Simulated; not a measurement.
# Cl2H2Si: what the fields show

```xyz
5

Si    0.2895   -0.0088    0.0871
Cl    0.6604   -0.0319    2.1245
H     1.5992   -0.0306   -0.6351
H    -0.5176    1.2084   -0.2349
Cl   -0.7952   -1.6837   -0.4667
```

Theory: RKS PBE/def2-SVP.

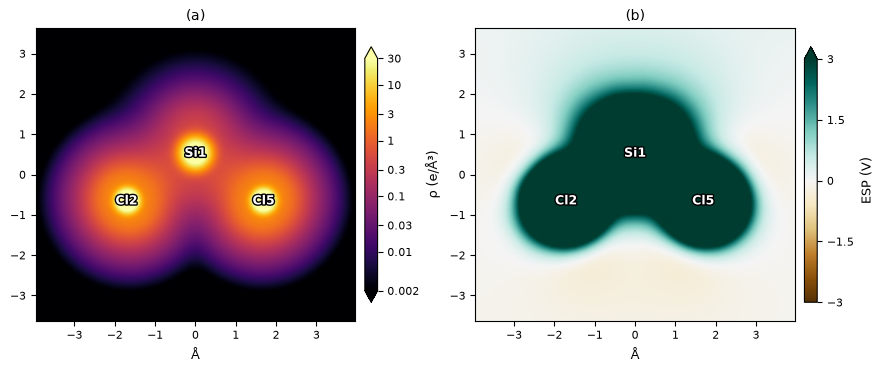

Figure 1. (a) electron density; (b) molecular electrostatic potential on the plane of atoms Cl2, Si1 and Cl5.

Q: Interpret the plot.

A:
- The section cuts through Si and Cl sites.
- Si–Cl (2.07 Å): ρ at the midpoint is about 0.83 e/Å³.
- In this plane, outside the dense part of the molecule, the potential is most negative (−0.4 V) near Cl2 and Cl5.

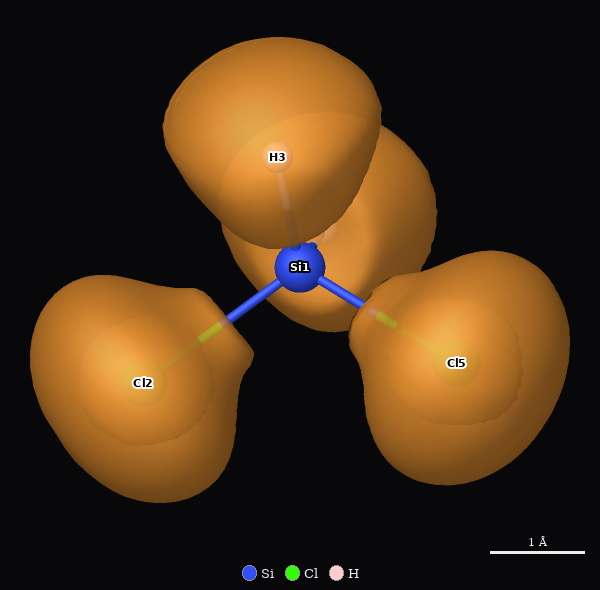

Figure 2. Isosurface of the electron localisation function at 0.75 (orange), seen at a tilt. Only the valence region is drawn (cores and ρ < 0.01 e/Å³ removed).

Q: Describe the localisation domains.

A: The surface consists of two regions around hydrogen nuclei and two regions on Cl in which the atom's valence shell and bonds are merged.


Si–Cl (2.07 Å): the ELF peaks at about 0.85 between the atoms, as expected for a shared but strongly polarised pair. Si–H (1.50 Å): the ELF climbs to about 1 towards the hydrogen, as it does in any bond to H.

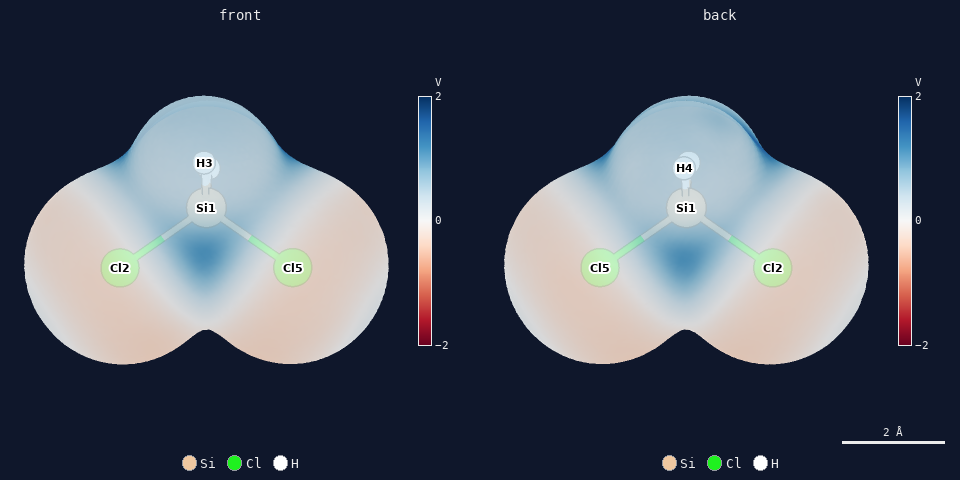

Figure 3. The electrostatic potential painted on the density surface at 0.002 e/bohr³, seen from the front and from behind; red is negative and blue positive.

Q: Describe the electrostatic potential map.

A: The most negative region (about −0.3 V) lies over Cl2 and Cl5, the most positive (about +1.6 V) over Si1.

Cost: the PBE/def2-SVP relaxation behind this (5 atoms in its input) took 3.5 s (wall time) on one thread of Intel Xeon 6975P-C (Granite Rapids), with a peak memory of 0.12 GiB. Launch command: `dft run input.yaml --threads 1 --pin off --max-ram 2048MiB --backend cpu --events-out ev --progress --plain --runs-dir out`. The host was shared, so the time is rough. The program was a development build.
